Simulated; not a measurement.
System: GaAs (3C polytype, cell built by hand), space group F-43m.

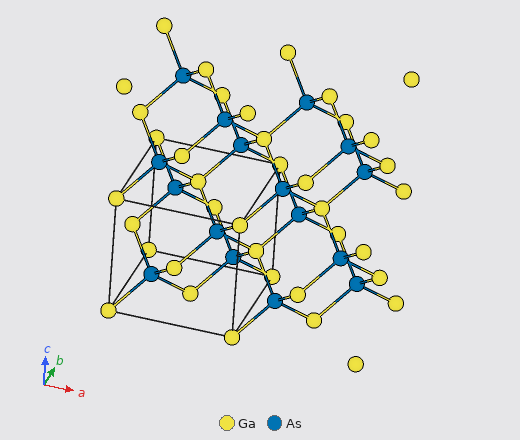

The structure (gallium yellow, arsenic blue). Bonds to atoms that aren't drawn are left out. 2×1×2 conventional cells are drawn. Some periodic images of atoms are drawn too.

The structure is cubic, space group F-43m (No. 216). The conventional cell has a = 5.665 Å, b = 5.665 Å, c = 5.665 Å, α = 90.00°, β = 90.00°, γ = 90.00°. Ga has 4 As at 2.45 Å nearest. As has 4 Ga at 2.45 Å nearest. Farther neighbours are not listed.

```xyz
2
Lattice="0.0000 2.8326 2.8326 2.8326 0.0000 2.8326 2.8326 2.8326 0.0000" Properties=species:S:1:pos:R:3 pbc="T T T"
Ga    0.0000    0.0000    0.0000
As    4.2490    4.2490    4.2490
```

Level of theory: DFT r2SCAN, scalar-relativistic, plane waves, PAW; PAW set soft_1. Settings: cutoff 500 eV, 8×8×8 k-mesh, Gaussian occupations, smearing width 0.01 eV, band mesh 18×18×18, PAW set soft 1. The valence top is 3-fold degenerate, so holes have several branches whose masses depend on direction. Spin–orbit coupling, left out here, would split a branch off, which lowers the hole density of states and the p-type Seebeck coefficient. Semilocal functionals usually give gaps that are too small, and light masses that are too light along with them. Spin–orbit coupling is left out, which can shift and split bands of the heavier elements.

Q: What does the calculation give for the electronic bands?

The 28 valence electrons fill 14 bands exactly, which allows a gap. On this path the gap is direct, 0.97 eV, with the valence top at Γ and the conduction bottom at Γ.

Electronic bands along the path, in eV, zero at the Fermi level of the run; v1 is the highest filled band, c1 the lowest empty one:

| point | v3 | v2 | v1 | c1 | c2 | c3 | c4 |
| --- | --- | --- | --- | --- | --- | --- | --- |
| Γ | -0.48 | -0.48 | -0.48 | 0.48 | 3.57 | 3.57 | 3.57 |
| X | -7.44 | -3.24 | -3.24 | 1.29 | 1.48 | 10.35 | 10.35 |
| U | -7.24 | -4.42 | -2.81 | 1.80 | 4.54 | 8.04 | 8.10 |
| jump to K | -7.24 | -4.42 | -2.81 | 1.80 | 4.54 | 8.04 | 8.10 |
| Γ | -0.48 | -0.48 | -0.48 | 0.48 | 3.57 | 3.57 | 3.57 |
| L | -7.26 | -1.66 | -1.66 | 0.87 | 4.51 | 4.51 | 7.81 |
| W | -7.24 | -4.09 | -3.89 | 4.52 | 4.58 | 5.42 | 6.01 |
| X | -7.44 | -3.24 | -3.24 | 1.29 | 1.48 | 10.35 | 10.35 |

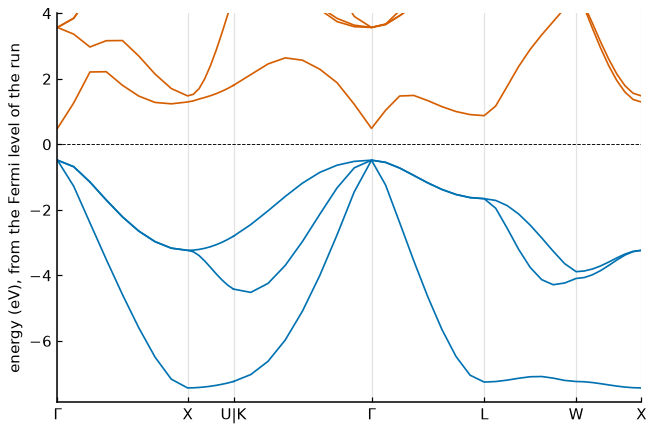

Electronic bands along the path; lines of filled and empty bands in two colours.

Wall times in the study that this comes from, which may hold more runs than are used here (GaAs, 2 atoms, cutoff 500 eV), all on 4 threads of Intel Xeon at 2.50GHz (Skylake/Cascade Lake), shared host:

| run | level | k-mesh | dense mesh | runs | wall time |
| --- | --- | --- | --- | --- | --- |
| SCF | r2SCAN | 6×6×6 | – | 1 | 3.2 s |
| cell relaxation | r2SCAN | 8×8×8 | – | 2 | 7.3 to 16 s each |
| SCF, dense-mesh levels and bands, from a saved state | r2SCAN | 8×8×8 | 18×18×18 | 1 | 12 s |
| SCF and states at listed k-points, from a saved state | r2SCAN | 8×8×8 | – | 3 | 3.7 to 9.7 s each |
| SCF | r2SCAN, spin-orbit | 8×8×8 | – | 1 | 15 s |
| SCF, dense-mesh levels and bands, from a saved state | r2SCAN, spin-orbit | 8×8×8 | 18×18×18 | 1 | 54 s |
| SCF and states at listed k-points, from a saved state | r2SCAN, spin-orbit | 8×8×8 | – | 3 | 15 to 50 s each |

Each time is that of one step. Some steps read the files of earlier runs, which need not all be listed here.

[Launcher and loader lines and one remark on files are left out of these logs.]

[Logs are printed without paths, hosts, clocks, repeated set-up lines and the standing remarks that a program may print on its own settings, such as how far it seeks lower states.]

[Hosts, paths, dates, database ids (printed as entryN), source tags and the programs' standing remarks are cut or masked in the printed files.]
